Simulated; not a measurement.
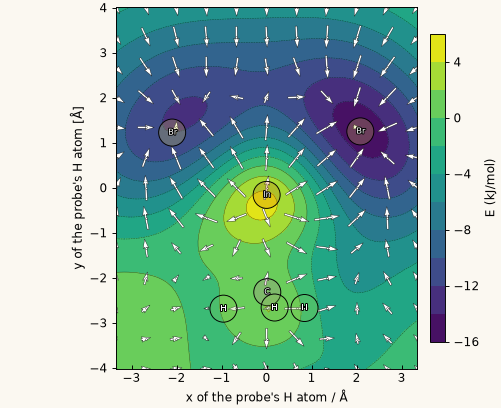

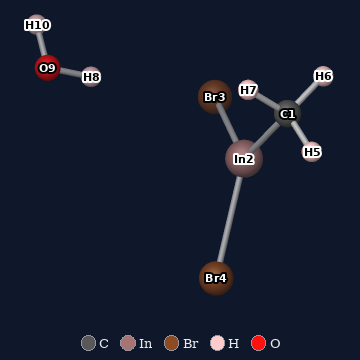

Energy landscape of CH₃Br₂In (SMILES [CH3][In]([Br])[Br]) with the probe H2O. The probe is moved over a plane parallel to the molecule's main plane, 2.74 Å above it. Coordinates scanned: (1) x of the probe's H atom; (2) y of the probe's H atom. Nothing is relaxed (molecule and probe rigid, the probe upright with H nearest the plane). The scan uses an 11 × 13 grid. Points are written as (first, second). Energies are in kJ/mol, from molecule and probe far apart, each relaxed in its own basis (no counterpoise correction). These are results of RKS PBE-D4/def2-SVPD, not measurements.

The picture shows filled contours, dots at the grid points, arrows along the force (downhill), their lengths compressed, labelled circles for the molecule's atoms, projected on the plane. Between grid points the surface is interpolated. The second picture is the structure at the lowest point.

### What does the map say about the system?

The lowest grid point is at (2.01 Å, 1.34 Å), −15.0 kJ/mol from molecule and probe far apart, each relaxed in its own basis (no counterpoise correction). There is a further well near (−2.01 Å, 1.34 Å) (2.8 kJ/mol above the lowest at that grid point). The highest grid point, (0.00 Å, −0.67 Å), lies 19.0 kJ/mol above the lowest. On the interpolated surface the easiest way out of the lowest well to the well at about (−1.84 Å, 1.64 Å) passes a barrier of about 4.5 kJ/mol. Fitted over the points near the minimum, the curvatures are about 0.039 and 0.1 eV/Å² along the soft and the stiff direction.

Time for the 143 points that were run: 54 min on 1 thread of Arm Neoverse N1, with other jobs on the host.
